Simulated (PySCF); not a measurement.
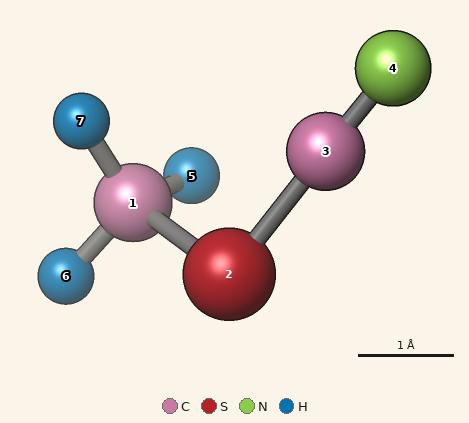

**Figure 1.** The input geometry (ball-and-stick view, seen at a tilt; atoms are numbered from 1 in the order of the input). Bond lengths as drawn: C–H 1.09 Å, C–N 1.16 Å and C–S 1.68 to 1.81 Å.

# EOM-CCSD calculation, with input and output: C$_{2}$H$_{3}$NS

The run: EOM-CCSD calculation of C$_{2}$H$_{3}$NS, SMILES CSC#N. Method and program: EOM-CCSD/cc-pVTZ, vertical, frozen core, gas phase (PySCF 2.14.0).

The geometry comes from this level: PBE0-D3(BJ)/def2-TZVP.

Input:
```
{"job": {"kind": "eom", "basis": "cc-pVTZ", "nip": 8}, "charge": 0, "multiplicity": 1}
C     -1.693517     0.430263    -0.068468
S     -0.333537    -0.752185     0.080953
C      0.966336     0.306346    -0.023468
N      1.877498     1.013885    -0.092703
H     -1.650930     0.941682    -1.027721
H     -2.602119    -0.169676    -0.012067
H     -1.672630     1.141794     0.754225
```

The first line tells a small driver script what to run in PySCF; the rest is the geometry in Å.

Machine: 4 threads of Intel Xeon @ 2.50GHz (Skylake/Cascade Lake), 189 GiB of memory available, shared host.

The program's output:
```
E(HF) = -529.5055751506
E(MP2) = -530.1931059225
E(CCSD) = -530.2170398452
T1 diagnostic = 0.0132

EOM-IP-CCSD (eV)   Koopmans (eV)
  10.0943      10.4242
  12.2163      12.4219
  12.9841      15.4045
  13.5119      14.1369
  14.0969      14.5199
  15.5302      16.5732
  16.0331      17.1627
  17.2137      18.6974
```

Summary:

| quantity | value |
| --- | --- |
| outcome | converged |
| Hartree–Fock energy | −529.505575 hartree |
| MP2 energy | −530.193106 hartree |
| CCSD energy | −530.217040 hartree |
| T1 diagnostic | 0.013 |
| wall time | 5.2 min (CPU time 9.1 min) |
| peak memory | 4.1 GiB |
